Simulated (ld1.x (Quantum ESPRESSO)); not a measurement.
# Pseudopotential generation for Be: ultrasoft, PBE

Do these settings give a usable potential? It is generated, then checked for transferability, scattering, ghosts and hardness.

Program: ld1.x (Quantum ESPRESSO) 7.5. Reference atom: PBE, scalar-relativistic, spherical and spin-unpolarised. All values are calculated.

## (1) Settings

The settings as typed:

| Item | Value |
| --- | --- |
| element | beryllium (Be, Z = 4) |
| type | ultrasoft |
| frozen core | none |
| valence charge | 4 |
| reference configuration | 1s2 2s2 2p0 |
| partial waves | 1s (bound): rcut 0.65, rcutus 0.70 bohr; 2s (bound): rcut 0.65, rcutus 0.70 bohr; 2p (bound, empty): rcut 3.80, rcutus 4.20 bohr; 2p channel at 2.95 Ry: rcut 3.80, rcutus 4.20 bohr; 3d channel at 0.05 Ry: rcut 3.00, rcutus 3.25 bohr; 3d channel at 1 Ry: rcut 3.00, rcutus 3.25 bohr |
| local potential | all-electron potential smoothed inside 2.10 bohr (lloc = -1) |
| core correction | not asked for |
| augmentation charge | built from norm-conserving waves at rcut, not smoothed further |

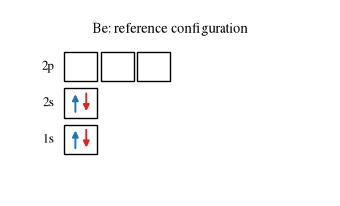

The outer shells as boxes. The arrows follow Hund's rule for the drawing; the calculation itself is spin-unpolarised.

An earlier all-electron run gives the scale for the radii.

All-electron outer shells of the reference configuration (PBE, scalar-relativistic, ld1.x):

| shell | level (eV) | outermost node (bohr) | outermost maximum (bohr) |
| --- | --- | --- | --- |
| 1s | -106.21 | – | 0.27 |
| 2s | -5.61 | 0.59 | 2.04 |
| 2p | -2.02 | – | 2.28 |

## (2) The generation run

Be.in reads:

```
 &input
   title='Be', zed=4., rel=1, dft='PBE', iswitch=3,
   config='[He] 2s2 2p0 3d-2',
   nld=3, rlderiv=4.55, eminld=-10.0, emaxld=5.0, deld=0.04
 /
 &inputp
   pseudotype=3, tm=.true., lloc=-1, rcloc=2.10,
   nlcc=.false.,
   file_pseudopw='Be.UPF', file_wfcaegen='ae.wfc', file_wfcncgen='nc.wfc', file_beta='beta', file_chi='chi', file_wfcusgen='us.wfc'
 /
6
1S  1  0   2.00   0.00  0.65  0.70  0.0
2S  2  0   2.00   0.00  0.65  0.70  0.0
2P  2  1   0.00   0.00  3.80  4.20  0.0
2P  2  1   0.00   2.95  3.80  4.20  0.0
3D  3  2  -2.00   0.05  3.00  3.25  0.0
3D  3  2  -2.00   1.00  3.00  3.25  0.0
 &test
   configts(1)='1s2 2s2 2p0'
 /
```

The run is started by

```console
$ ld1.x < Be.in > Be.out
```

The output, Be.out (without the banner and most projector matrices):

```text
     Program LD1 v.7.5
     --------------------------- All-electron run ----------------------------

     Be
     scalar relativistic calculation

     atomic number is  4.00
     dft =PBE   lsd =0 sic =0 latt =0  beta=0.20 tr2=1.0E-14
     Exchange-correlation= PBE
                           (   1   4   3   4   0   0   0)
     mesh =1041 r(mesh) = 100.85720 a.u. xmin = -7.00 dx = 0.01250
     1 Ry =  13.60569312 eV, c = 137.03599908

     n l     nl                  e(Ry)          e(Ha)          e(eV)
     1 0     1S 1( 2.00)        -7.8065        -3.9033      -106.2130
     2 0     2S 1( 2.00)        -0.4123        -0.2062        -5.6098
     2 1     2P 1( 0.00)        -0.1484        -0.0742        -2.0185

     final scf error:  5.8E-15 reached in  21 iterations

     Etot =     -29.265949 Ry,     -14.632974 Ha,    -398.183518 eV

     Ekin =      29.133169 Ry,      14.566584 Ha,     396.376955 eV
     Encl =     -67.300390 Ry,     -33.650195 Ha,    -915.668457 eV
     Eh   =      14.340977 Ry,       7.170488 Ha,     195.118930 eV
     Exc  =      -5.439704 Ry,      -2.719852 Ha,     -74.010946 eV

     normalization and overlap integrals

     s(1S/1S) =  1.000000  <r> =   0.4208  <r2> =    0.2416  r(max) =   0.2661
     s(2S/2S) =  1.000000  <r> =   2.6034  <r2> =    8.1460  r(max) =   2.0415
     s(2P/2P) =  1.000000  <r> =   3.2186  <r2> =   13.2412  r(max) =   2.2846

     ------------------------ End of All-electron run ------------------------

     --------------------- Generating US pseudopotential ---------------------

      Generating local potential from pseudized AE potential:
      Matching radius rcloc =   2.1000

      Local pseudo, rcloc= 2.093 Estimated cut-off energy=     5.36 Ry

      Wfc   1S  rcut= 0.646  Using Troullier-Martins method
      Wfc-us  1S rcutus= 0.697  Estimated cut-off energy=   102.51 Ry

      Wfc   2S  rcut= 0.646  Using Troullier-Martins method
      Wfc-us  2S rcutus= 0.697  Estimated cut-off energy=   207.72 Ry

      Wfc   2P  rcut= 3.814  Using Troullier-Martins method
      Wfc-us  2P rcutus= 4.215  Estimated cut-off energy=     4.47 Ry

      Wfc   2P  rcut= 3.814  Using Troullier-Martins method
      Wfc-us  2P rcutus= 4.215  Estimated cut-off energy=     9.42 Ry

      Wfc   3D  rcut= 2.970  Using Troullier-Martins method
      Wfc-us  3D rcutus= 3.283  Estimated cut-off energy=     9.53 Ry

      Wfc   3D  rcut= 2.970  Using Troullier-Martins method
      Wfc-us  3D rcutus= 3.283  Estimated cut-off energy=    10.89 Ry

     ------------------- End of pseudopotential generation -------------------

     [... the all-electron block is printed once more ...]


     Computing logarithmic derivative in   4.57211

       Warning: n=1, l=0 expected 0 nodes, found 1
       Setting wfc to zero for this iteration
       (This warning will only be printed once per wavefunction)

     Computing logarithmic derivative in   4.57211
     Computing the partial wave expansion
     R is outside the sphere for l=    0 j= 0.00
     R is outside the sphere for l=    0 j= 0.00
     R is outside the sphere for l=    1 j= 0.00
     R is outside the sphere for l=    1 j= 0.00
     R is outside the sphere for l=    2 j= 0.00
     R is outside the sphere for l=    2 j= 0.00

     ---------------------- Testing the pseudopotential ----------------------

     Be
     scalar relativistic calculation

     atomic number is  4.00   valence charge is  4.00
     dft =PBE   lsd =0 sic =0 latt =0  beta=0.20 tr2=1.0E-14
     mesh =1041 r(mesh) = 100.85720 xmin = -7.00 dx = 0.01250

     n l     nl             e AE (Ry)        e PS (Ry)    De AE-PS (Ry)
     1 0     1S   1( 2.00)       -7.80651       -8.16397        0.35746  !
     2 0     2S   1( 2.00)       -0.41231       -0.37407       -0.03824  !
     2 1     2P   1( 0.00)       -0.14836       -0.19286        0.04451  !

     eps = 5.4E-15  iter = 40

     Etot =     -29.265949 Ry,     -14.632974 Ha,    -398.183518 eV
     Etotps =   -28.911306 Ry,     -14.455653 Ha,    -393.358356 eV

     Ekin =      14.584895 Ry,       7.292448 Ha,     198.437611 eV
     Encl =     -28.323682 Ry,     -14.161841 Ha,    -385.363332 eV
     Ehrt =      13.272251 Ry,       6.636126 Ha,     180.578178 eV
     Ecxc =      -5.110636 Ry,      -2.555318 Ha,     -69.533747 eV
     Epseu=     -23.334134 Ry,     -11.667067 Ha,    -317.477067 eV

     ---------------------- End of pseudopotential test ----------------------
```

It took 1.7 s on 1 thread of Neoverse-V2, shared host. This counts the later configuration tests of the new file too.

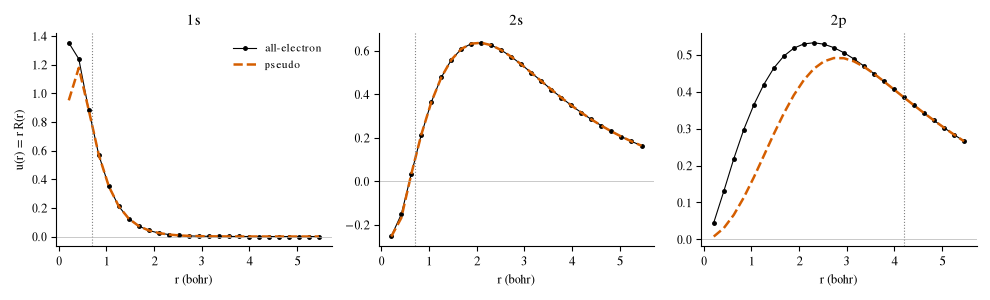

All-electron and pseudo partial waves (1s, 2s, 2p), with the matching radii dotted. The curves join 26 sampled radii.

## (3) Transferability test

Be.test.in reads:

```
 &input
   title='Be', zed=4., rel=1, dft='PBE', iswitch=2,
   config='[He] 2s2 2p0 3d-2'
 /
 &test
   file_pseudo='Be.UPF', nconf=8,
   configts(1)='1s2 2s2 2p0',
   configts(2)='1s2 2s1 2p0',
   configts(3)='1s2 2s0 2p0',
   configts(4)='1s2 2s1.5 2p0',
   configts(5)='1s2 2s0 2p1',
   configts(6)='1s1 2s2 2p0',
   configts(7)='1s2 2s1 2p1',
   configts(8)='1s2 2s0 2p2'
 /
```

The run is started by

```console
$ ld1.x < Be.test.in > Be.test.out
```

Be.test.out, the pseudopotential blocks, each with the warnings that came before it:

```text
     Warning: n=1, l=0 expected 0 nodes, found 1
     ---------------------- Testing the pseudopotential ----------------------

     Be
     scalar relativistic calculation

     atomic number is  4.00   valence charge is  4.00
     dft =PBE   lsd =0 sic =0 latt =0  beta=0.20 tr2=1.0E-14
     mesh =1041 r(mesh) = 100.85720 xmin = -7.00 dx = 0.01250

     n l     nl             e AE (Ry)        e PS (Ry)    De AE-PS (Ry)
     1 0     1S   1( 2.00)       -7.80651       -8.16397        0.35746  !
     2 0     2S   1( 2.00)       -0.41231       -0.37407       -0.03824  !
     2 1     2P   1( 0.00)       -0.14836       -0.19286        0.04451  !

     eps = 5.4E-15  iter = 40

     Etot =     -29.265949 Ry,     -14.632974 Ha,    -398.183519 eV
     Etotps =   -28.911306 Ry,     -14.455653 Ha,    -393.358356 eV

     Ekin =      14.584895 Ry,       7.292448 Ha,     198.437611 eV
     Encl =     -28.323682 Ry,     -14.161841 Ha,    -385.363332 eV
     Ehrt =      13.272251 Ry,       6.636126 Ha,     180.578178 eV
     Ecxc =      -5.110636 Ry,      -2.555318 Ha,     -69.533747 eV
     Epseu=     -23.334134 Ry,     -11.667067 Ha,    -317.477067 eV

     ---------------------- End of pseudopotential test ----------------------

     ---------------------- Testing the pseudopotential ----------------------

     Be
     [...]
     n l     nl             e AE (Ry)        e PS (Ry)    De AE-PS (Ry)
     1 0     1S   1( 2.00)       -8.65727       -8.90163        0.24436  !
     2 0     2S   1( 1.00)       -1.00697       -0.89955       -0.10742  !
     2 1     2P   1( 0.00)       -0.71855       -0.74751        0.02896  !

     eps = 7.8E-15  iter = 21

     Etot =     -28.563987 Ry,     -14.281994 Ha,    -388.632847 eV
     Etotps =   -28.280075 Ry,     -14.140037 Ha,    -384.770020 eV
     dEtot_ae =       0.701961 Ry
     dEtot_ps =       0.631231 Ry,   Delta E=       0.070730 Ry

     [...]
     ---------------------- End of pseudopotential test ----------------------

     Warning: n=2, l=1 expected 0 nodes, found 1
     ---------------------- Testing the pseudopotential ----------------------

     Be
     [...]
     n l     nl             e AE (Ry)        e PS (Ry)    De AE-PS (Ry)
     1 0     1S   1( 2.00)       -9.72259       -9.79505        0.07246  !
     2 0     2S   1( 0.00)       -1.53571       -1.29411       -0.24160  !
     2 1     2P   1( 0.00)       -1.27415       -1.16013       -0.11402  !

     eps = 3.0E-15  iter = 35

     Etot =     -27.244797 Ry,     -13.622399 Ha,    -370.684352 eV
     Etotps =   -27.118743 Ry,     -13.559372 Ha,    -368.969300 eV
     dEtot_ae =       2.021151 Ry
     dEtot_ps =       1.792563 Ry,   Delta E=       0.228589 Ry

     [...]
     ---------------------- End of pseudopotential test ----------------------

     ---------------------- Testing the pseudopotential ----------------------

     Be
     [...]
     n l     nl             e AE (Ry)        e PS (Ry)    De AE-PS (Ry)
     1 0     1S   1( 2.00)       -8.20191       -8.50986        0.30795  !
     2 0     2S   1( 1.50)       -0.69809       -0.62840       -0.06969  !
     2 1     2P   1( 0.00)       -0.41669       -0.47239        0.05569  !

     eps = 9.4E-15  iter = 37

     Etot =     -28.989532 Ry,     -14.494766 Ha,    -394.422676 eV
     Etotps =   -28.661607 Ry,     -14.330804 Ha,    -389.961034 eV
     dEtot_ae =       0.276417 Ry
     dEtot_ps =       0.249699 Ry,   Delta E=       0.026718 Ry

     [...]
     ---------------------- End of pseudopotential test ----------------------

     ---------------------- Testing the pseudopotential ----------------------

     Be
     [...]
     n l     nl             e AE (Ry)        e PS (Ry)    De AE-PS (Ry)
     1 0     1S   1( 2.00)       -8.69537       -8.87371        0.17834  !
     2 0     2S   1( 0.00)       -1.01051       -0.88773       -0.12277  !
     2 1     2P   1( 1.00)       -0.72432       -0.73790        0.01358  !

     eps = 2.7E-15  iter = 71

     Etot =     -28.276661 Ry,     -14.138331 Ha,    -384.723579 eV
     Etotps =   -28.128656 Ry,     -14.064328 Ha,    -382.709856 eV
     dEtot_ae =       0.989287 Ry
     dEtot_ps =       0.782650 Ry,   Delta E=       0.206637 Ry

     [...]
     ---------------------- End of pseudopotential test ----------------------

     ---------------------- Testing the pseudopotential ----------------------

     Be
     [...]
     n l     nl             e AE (Ry)        e PS (Ry)    De AE-PS (Ry)
     1 0     1S   1( 1.00)      -11.12149      -10.83847       -0.28302  !
     2 0     2S   1( 2.00)       -1.32596       -1.16977       -0.15620  !
     2 1     2P   1( 0.00)       -1.03401       -1.02096       -0.01305  !

     eps = 5.4E-15  iter = 22

     Etot =     -19.837384 Ry,      -9.918692 Ha,    -269.901353 eV
     Etotps =   -19.303639 Ry,      -9.651819 Ha,    -262.639388 eV
     dEtot_ae =       9.428565 Ry
     dEtot_ps =       9.607667 Ry,   Delta E=      -0.179102 Ry

     [...]
     ---------------------- End of pseudopotential test ----------------------

     ---------------------- Testing the pseudopotential ----------------------

     Be
     [...]
     n l     nl             e AE (Ry)        e PS (Ry)    De AE-PS (Ry)
     1 0     1S   1( 2.00)       -7.91087       -8.15763        0.24675  !
     2 0     2S   1( 1.00)       -0.45311       -0.37610       -0.07701  !
     2 1     2P   1( 1.00)       -0.18631       -0.21944        0.03313  !

     eps = 7.2E-15  iter = 20

     Etot =     -29.000445 Ry,     -14.500222 Ha,    -394.571149 eV
     Etotps =   -28.754390 Ry,     -14.377195 Ha,    -391.223404 eV
     dEtot_ae =       0.265504 Ry
     dEtot_ps =       0.156916 Ry,   Delta E=       0.108588 Ry

     [...]
     ---------------------- End of pseudopotential test ----------------------

     ---------------------- Testing the pseudopotential ----------------------

     Be
     [...]
     n l     nl             e AE (Ry)        e PS (Ry)    De AE-PS (Ry)
     1 0     1S   1( 2.00)       -8.00017       -8.15248        0.15231  !
     2 0     2S   1( 0.00)       -0.48384       -0.37747       -0.10637  !
     2 1     2P   1( 2.00)       -0.21601       -0.22260        0.00660  !

     eps = 9.2E-15  iter = 31

     Etot =     -28.732990 Ry,     -14.366495 Ha,    -390.932239 eV
     Etotps =   -28.598381 Ry,     -14.299190 Ha,    -389.100789 eV
     dEtot_ae =       0.532959 Ry
     dEtot_ps =       0.312925 Ry,   Delta E=       0.220034 Ry

     [...]
     ---------------------- End of pseudopotential test ----------------------
```

Energies count from the reference configuration 1s2 2s2 2p0; the error is all-electron less pseudo. A star marks tests that logged a warning.

```tsv
valence configuration	charge	ΔE all-electron (eV)	error AE − PS (meV)
1s2 2s1 2p0	+1	9.551	+962
1s2 2s0 2p0 *	+2	27.499	+3110
1s2 2s1.5 2p0	+0.5	3.761	+364
1s2 2s0 2p1	+1	13.460	+2811
1s1 2s2 2p0	+1	128.282	-2437
1s2 2s1 2p1	0	3.612	+1477
1s2 2s0 2p2	0	7.251	+2994
```

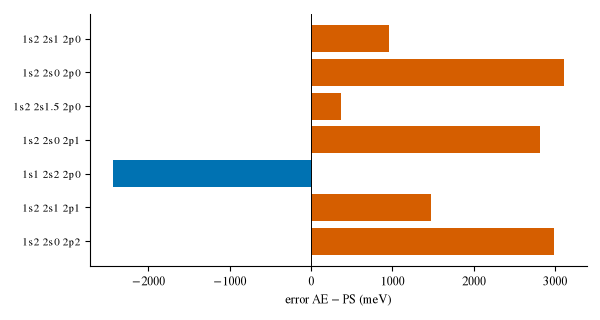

Error of the potential in each test configuration.

## (4) Logarithmic derivatives

Taken from the files of the generation run. The phase is arctan(r·u′/u) with u = r·R, unwrapped, with energies in Ry. A pole is an energy at which the radial function vanishes at the test radius. The pseudo phase is shifted by a multiple of π to meet the all-electron one at the reference energy. Levels narrower than the energy grid can be missing from the poles. Left out: d, where the overlap operator is not positive , so their phases aren't trusted. The last column is the largest difference on the grid between −1 and +1 Ry.

```tsv
channel	radius (bohr)	reference (Ry)	poles AE	poles PS	window around the reference with phases within 0.05 rad (Ry)	largest difference near zero (rad)
s	4.57	-0.41	-0.32, 1.46, 4.32	-0.24, 1.71, 4.79	not even at the reference energy	0.938
p	4.57	-0.15	-0.00, 1.51, 4.03	-0.08, 1.35	not even at the reference energy	0.616
```

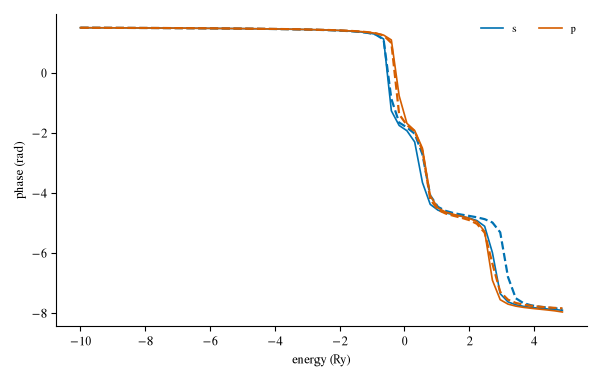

Phases by channel: all-electron solid, pseudo dashed.

## (5) Plane-wave convergence, by spherical Bessel functions

A separate test, outside the generator: the pseudo-atom's Hamiltonian at the reference potential is diagonalised in spherical Bessel functions j_l(qr) that vanish at 20 bohr, with q² up to the cutoff.

Even at 400 Ry an occupied level stays 905 mRy from its reference, so no cutoffs are read; the levels have long settled, so the basis size isn't the cause: the level found isn't the valence state, or the test fails for this file. The overlap operator is not positive in d (lowest eigenvalue -0.763), so the test is not defined there. The ghost test is not conclusive.

## (6) Summary of results

| quantity | value |
| --- | --- |
| cutoffs | not determined |
| bound ghosts | not determined |
| largest miss of a reference level | 4863 meV (1s) |
| largest test error (AE − PS) | +3110 meV, for 1s2 2s0 2p0 (one of 2 tests with a warning) |
| largest phase difference near zero energy, channels read | 0.938 rad |
| lowest eigenvalue of the overlap (Bessel basis) | -0.763 (d) |

In words: The overlap operator is not positive definite in d, so a plane-wave run would break down once the basis is large enough. Already in the reference configuration the 1s level is off by 4863 meV. The worst unpolarised test, 1s2 2s0 2p0, is off by 3110 meV on 27.5 eV; by total energies transferability rates as poor. Even at 400 Ry an occupied level stays 905 mRy from its reference, so no cutoffs are read; the levels have long settled, so the basis size isn't the cause: the level found isn't the valence state, or the test fails for this file. Ghosts could not be judged. Near zero energy the largest phase difference among the channels read is 0.94 rad, in the s channel. These are tests on the free atom; a crystal test is still owed.
